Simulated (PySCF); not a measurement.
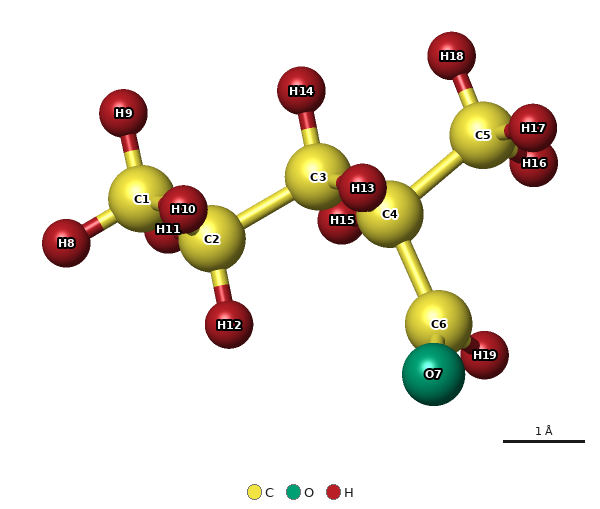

**Figure 1.** The input geometry (ball-and-stick view, seen at a tilt; atoms are numbered from 1 in the order of the input). Bond lengths as drawn: C–C 1.51 to 1.53 Å, C–H 1.09 to 1.11 Å and C–O 1.20 Å.

## Spin–spin coupling calculation, with input and output: C6H12O

C6H12O (2-methylpentanal), computed with B97-D/IGLO-II indirect spin-spin coupling, non-relativistic, gas phase (PySCF 2.14.0).

The geometry comes from this level: GFN2-xTB. It belongs to a series of runs on one base structure; here: B97-D/IGLO-II; aux def2-qzvpp-jkfit. Figures and captions count atoms from 1; the log counts them from 0 in places.

### Input
```
{"job": {"kind": "j", "xc": "B97-D", "basis": "IGLO-II", "scf": {"aux": "def2-qzvpp-jkfit"}}, "charge": 0, "multiplicity": 1}
C      2.646482     0.458338     0.559131
C      1.406439     0.423310    -0.324775
C      0.229748    -0.232883     0.394171
C     -1.024984    -0.300133    -0.477456
C     -2.083001    -1.231993     0.126368
C     -1.664925     1.052076    -0.659800
O     -1.351137     2.067224    -0.107373
H      3.477963     0.923167     0.035251
H      2.941712    -0.549121     0.845482
H      2.449749     1.028083     1.464046
H      1.628816    -0.130541    -1.240909
H      1.133218     1.441341    -0.605259
H     -0.000653     0.337019     1.296483
H      0.511280    -1.245051     0.693753
H     -0.765051    -0.673559    -1.475600
H     -2.972610    -1.268011    -0.498702
H     -2.366991    -0.882403     1.116411
H     -1.684608    -2.239256     0.217799
H     -2.521251     1.031645    -1.366481
```

The first line tells a small driver script what to run in PySCF; the rest is the geometry in Å.

Hardware: 1 CPU thread, shared host.

Command:
```bash
OMP_NUM_THREADS=1 python <driver script> task.json out
```

### The program's output
```
final grid: 142920 points
cycle   1  E = -310.7212529013  dE =  5.270e-01  |g| = 9.922e-01  |ddm| = 3.165e+00
cycle   2  E = -309.5598607501  dE =  1.161e+00  |g| = 2.479e+00  |ddm| = 4.604e+00
cycle   3  E = -310.8873600121  dE = -1.327e+00  |g| = 4.274e-01  |ddm| = 4.231e+00
cycle   4  E = -310.9267790332  dE = -3.942e-02  |g| = 1.630e-01  |ddm| = 4.455e-01
cycle   5  E = -310.9323606340  dE = -5.582e-03  |g| = 3.202e-02  |ddm| = 1.358e-01
cycle   6  E = -310.9325919066  dE = -2.313e-04  |g| = 1.219e-02  |ddm| = 3.989e-02
cycle   7  E = -310.9326252369  dE = -3.333e-05  |g| = 2.724e-03  |ddm| = 1.063e-02
cycle   8  E = -310.9326267695  dE = -1.533e-06  |g| = 7.874e-04  |ddm| = 3.082e-03
cycle   9  E = -310.9326269273  dE = -1.578e-07  |g| = 1.606e-04  |ddm| = 9.844e-04
cycle  10  E = -310.9326269322  dE = -4.898e-09  |g| = 6.356e-05  |ddm| = 2.255e-04
cycle  11  E = -310.9326269332  dE = -1.039e-09  |g| = 1.159e-05  |ddm| = 9.038e-05
cycle  12  E = -310.9326269333  dE = -3.683e-11  |g| = 2.316e-06  |ddm| = 1.627e-05
converged SCF energy = -310.9326269333

Indirect spin-spin couplings (Hz)
  i      j    bonds     total        FC       PSO       DSO        SD
  0 C    1 C    1     35.388    35.486    -0.277     0.179         -
  0 C    2 C    2     -0.121     0.085    -0.224     0.019         -
  0 C    3 C    3      6.729     6.774     0.001    -0.046         -
  0 C    4 C    4      0.207     0.208     0.043    -0.043         -
  0 C    5 C    4     -0.263    -0.250     0.027    -0.041         -
  0 C    7 H    1    113.624   111.980     1.013     0.631         -
  0 C    8 H    1    113.886   112.225     0.996     0.664         -
  0 C    9 H    1    115.167   113.552     0.949     0.666         -
  0 C   10 H    2     -4.420    -4.384     0.149    -0.185         -
  0 C   11 H    2     -4.651    -4.622     0.132    -0.162         -
  0 C   12 H    3      2.494     2.504    -0.068     0.058         -
  0 C   13 H    3      2.923     2.931    -0.058     0.049         -
  0 C   14 H    4     -0.287    -0.265     0.166    -0.187         -
  0 C   15 H    5      0.192     0.203     0.218    -0.228         -
  0 C   18 H    5      0.228     0.249     0.235    -0.256         -
  1 C    2 C    1     35.334    35.644    -0.541     0.231         -
  1 C    3 C    2     -1.011    -0.841    -0.218     0.048         -
  1 C    4 C    3      5.082     5.122     0.012    -0.053         -
  1 C    5 C    3      0.391     0.409    -0.042     0.024         -
  1 C    6 O    4     -0.701    -0.709     0.020    -0.013         -
  1 C    7 H    2     -4.209    -4.200     0.170    -0.178         -
  1 C    8 H    2     -5.172    -5.186     0.177    -0.163         -
  1 C    9 H    2     -5.087    -5.114     0.179    -0.152         -
  1 C   10 H    1    114.345   112.701     0.702     0.943         -
  1 C   11 H    1    118.431   116.970     0.488     0.973         -
  1 C   12 H    2     -4.826    -4.847     0.047    -0.026         -
  1 C   13 H    2     -4.864    -4.837     0.032    -0.059         -
  1 C   14 H    3      3.509     3.470    -0.145     0.184         -
  1 C   15 H    4      1.238     1.254     0.253    -0.269         -
  1 C   16 H    4     -0.224    -0.203     0.192    -0.213         -
  1 C   18 H    4     -0.246    -0.228     0.220    -0.238         -
  2 C    3 C    1     37.864    38.304    -0.706     0.266         -
  2 C    4 C    2      0.373     0.553    -0.203     0.024         -
  2 C    5 C    2     -2.203    -2.118    -0.130     0.044         -
  2 C    6 O    3     -1.078    -1.238     0.171    -0.011         -
  2 C    7 H    3     11.564    11.614     0.338    -0.388         -
  2 C    8 H    3      2.930     2.930    -0.078     0.077         -
  2 C    9 H    3      2.793     2.800    -0.088     0.081         -
  2 C   10 H    2     -4.321    -4.290     0.017    -0.048         -
  2 C   11 H    2     -5.021    -5.005    -0.005    -0.011         -
  2 C   12 H    1    118.338   116.869     0.394     1.074         -
  2 C   13 H    1    116.265   114.662     0.571     1.031         -
  2 C   14 H    2     -3.496    -3.492     0.004    -0.008         -
  2 C   15 H    3      9.159     9.212     0.335    -0.388         -
  2 C   16 H    3      2.757     2.742    -0.086     0.101         -
  2 C   17 H    3      2.137     2.143    -0.087     0.081         -
  2 C   18 H    3      2.552     2.605     0.346    -0.400         -
  3 C    4 C    1     33.628    33.769    -0.365     0.223         -
  3 C    5 C    1     42.500    44.418    -2.215     0.297         -
  3 C    6 O    2      2.010     0.074     1.906     0.030         -
  3 C    7 H    4      1.120     1.134     0.220    -0.233         -
  3 C    8 H    4     -0.279    -0.259     0.130    -0.149         -
  3 C    9 H    4     -0.317    -0.302     0.149    -0.164         -
  3 C   10 H    3      3.227     3.204    -0.137     0.160         -
  3 C   11 H    3      1.568     1.589    -0.162     0.141         -
  3 C   12 H    2     -5.104    -5.177     0.009     0.064         -
  3 C   13 H    2     -4.069    -4.048    -0.054     0.033         -
  3 C   14 H    1    117.606   115.944     0.474     1.188         -
  3 C   15 H    2     -4.190    -4.251     0.135    -0.074         -
  3 C   16 H    2     -4.561    -4.610     0.085    -0.036         -
  3 C   17 H    2     -4.585    -4.607     0.071    -0.049         -
  3 C   18 H    2     21.984    22.338    -0.296    -0.058         -
  4 C    5 C    2     -1.034    -0.946    -0.145     0.056         -
  4 C    6 O    3     -0.775    -0.617    -0.195     0.037         -
  4 C    7 H    5      0.201     0.210     0.211    -0.220         -
  4 C   10 H    4     -0.302    -0.282     0.149    -0.168         -
  4 C   11 H    4     -0.443    -0.411     0.217    -0.249         -
  4 C   12 H    3      0.925     0.944    -0.026     0.006         -
  4 C   13 H    3      4.335     4.320    -0.117     0.132         -
  4 C   14 H    2     -7.035    -7.037     0.099    -0.097         -
  4 C   15 H    1    113.271   111.683     0.888     0.700         -
  4 C   16 H    1    117.737   116.221     0.788     0.728         -
  4 C   17 H    1    120.627   119.121     0.804     0.702         -
  4 C   18 H    3      1.044     1.028    -0.016     0.032         -
  5 C    6 O    1     39.076    20.551    18.588    -0.062         -
  5 C   11 H    4     -0.167    -0.114    -0.318     0.265         -
  5 C   12 H    3      3.733     3.962    -0.362     0.134         -
  5 C   13 H    3      8.032     8.073     0.319    -0.360         -
  5 C   14 H    2     -5.382    -5.168    -0.343     0.129         -
  5 C   15 H    3      3.381     3.474    -0.304     0.211         -
  5 C   16 H    3      2.213     2.120    -0.076     0.169         -
  5 C   17 H    3     10.759    10.736     0.373    -0.351         -
  5 C   18 H    1    150.817   150.985    -1.311     1.143         -
  6 O   11 H    5     -0.589    -0.466     0.111    -0.235         -
  6 O   12 H    4     -0.168    -0.314     0.305    -0.159         -
  6 O   14 H    3     -0.901    -1.459     0.298     0.260         -
  6 O   15 H    4      0.322     0.061     0.095     0.166         -
  6 O   17 H    4     -0.343    -0.331    -0.233     0.220         -
  6 O   18 H    2     -2.268    -5.581     2.937     0.376         -
  7 H    8 H    2    -13.314   -13.274     2.609    -2.648         -
  7 H    9 H    2    -13.522   -13.478     2.597    -2.640         -
  7 H   10 H    3      2.935     3.068     0.285    -0.418         -
  7 H   11 H    3      2.971     3.092     0.240    -0.362         -
  7 H   12 H    4     -0.303    -0.195     1.282    -1.391         -
  7 H   13 H    4     -0.310    -0.198     1.324    -1.437         -
  7 H   14 H    5     -0.156    -0.106     0.667    -0.716         -
  7 H   15 H    6      0.200     0.258     0.824    -0.883         -
  8 H    9 H    2    -12.654   -12.623     2.519    -2.550         -
  8 H   10 H    3      3.190     3.311     0.337    -0.459         -
  8 H   11 H    3     11.247    11.427     2.565    -2.745         -
  8 H   12 H    4     -0.316    -0.217     0.274    -0.373         -
  9 H   10 H    3     11.125    11.315     2.605    -2.795         -
  9 H   11 H    3      3.332     3.436     0.203    -0.307         -
  9 H   13 H    4     -0.326    -0.222     0.278    -0.383         -
 10 H   11 H    2    -12.500   -12.538     1.894    -1.857         -
 10 H   12 H    3      9.296     9.470     2.425    -2.600         -
 10 H   13 H    3      2.931     3.021     0.129    -0.220         -
 10 H   15 H    5     -0.168    -0.111     0.730    -0.787         -
 11 H   12 H    3      3.392     3.470    -0.131     0.053         -
 11 H   13 H    3      9.905    10.085     2.419    -2.600         -
 11 H   14 H    4     -0.271    -0.208    -0.181     0.118         -
 11 H   15 H    5     -0.181    -0.100     0.923    -1.003         -
 12 H   13 H    2    -12.887   -12.948     1.729    -1.669         -
 12 H   14 H    3      7.768     7.928     2.372    -2.532         -
 12 H   15 H    4     -0.520    -0.409     1.314    -1.425         -
 12 H   17 H    4     -0.317    -0.203     0.554    -0.669         -
 12 H   18 H    4     -0.520    -0.344     1.441    -1.617         -
 13 H   14 H    3      1.221     1.325     0.348    -0.452         -
 13 H   16 H    4     -0.296    -0.229    -0.123     0.055         -
 13 H   18 H    4      1.052     1.159     1.607    -1.714         -
 14 H   15 H    3      2.517     2.583     0.152    -0.219         -
 14 H   16 H    3     11.395    11.555     2.520    -2.680         -
 14 H   17 H    3      5.261     5.346     0.126    -0.211         -
 14 H   18 H    3      0.254     0.295    -0.120     0.079         -
 15 H   16 H    2    -13.173   -13.145     2.415    -2.443         -
 15 H   17 H    2    -13.927   -13.893     2.481    -2.515         -
 16 H   17 H    2    -13.080   -13.047     2.395    -2.429         -
 17 H   18 H    4     -0.394    -0.313     1.361    -1.442         -
```

### Summary

| quantity | value |
| --- | --- |
| outcome | converged |
| total energy | −310.932627 hartree |
| HOMO | −5.77 eV |
| LUMO | −1.70 eV |
| dipole moment | 2.49 D |
| wall time | 21 s |
| peak memory | 0.71 GiB |

### Notes

Settings chosen away from the usual ones: B97-D/IGLO-II; aux def2-qzvpp-jkfit.

Hardware: one thread of AMD EPYC 9R45. The machine was shared with other jobs.
